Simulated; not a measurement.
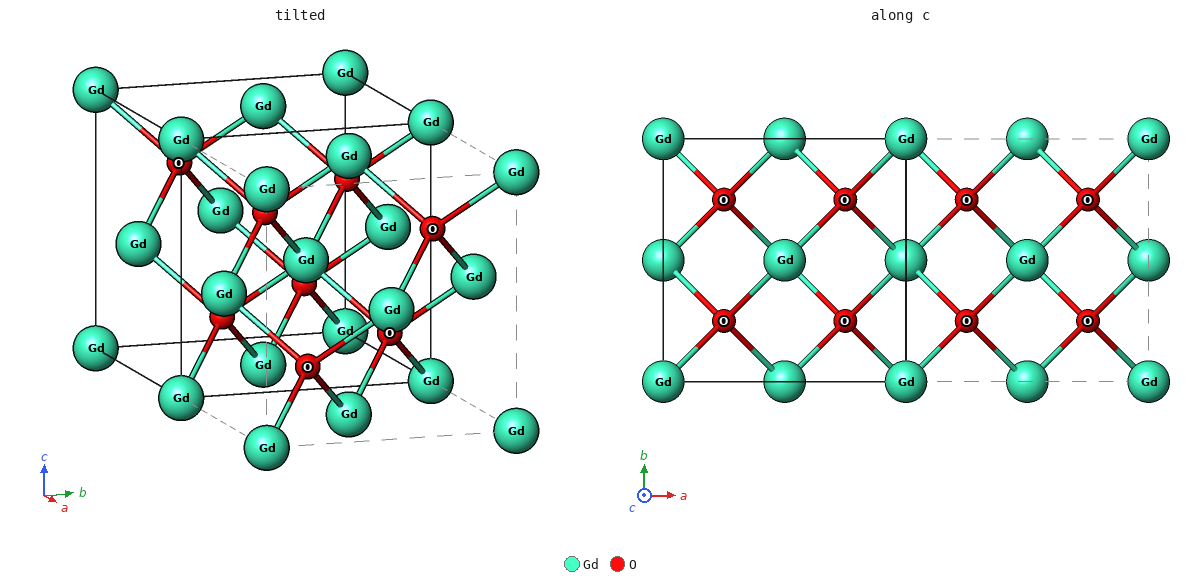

Shown here is a ball-and-stick view of the crystal, taken slightly off an axis and along the c axis. The solid frame is a single conventional unit cell within a 2×1×1 block.

Its composition is GdO. The lattice is face-centred cubic and the space group F-43m (No. 216). Structure type: zinc blende (sphalerite type). The cell holds 8 atoms (4 Gd, 4 O), Z = 4. The Gd atoms are each bonded to four O in a tetrahedral arrangement. O is surrounded by four Gd in a tetrahedral arrangement. The bonds build a three-dimensional framework.

Starting structure: a structure type known for this compound. Earlier steps of the study may have refined or changed the cell and positions. The program was used for an electronic-structure calculation on it.

Time and hardware: the PBE+U single point behind this (4 atoms in its input) needed 24 s (wall time) on 4 threads of Intel Xeon at 2.5 GHz (Skylake/Cascade Lake), with a peak memory of 0.7 GiB. The host was shared, and the program was a development build.
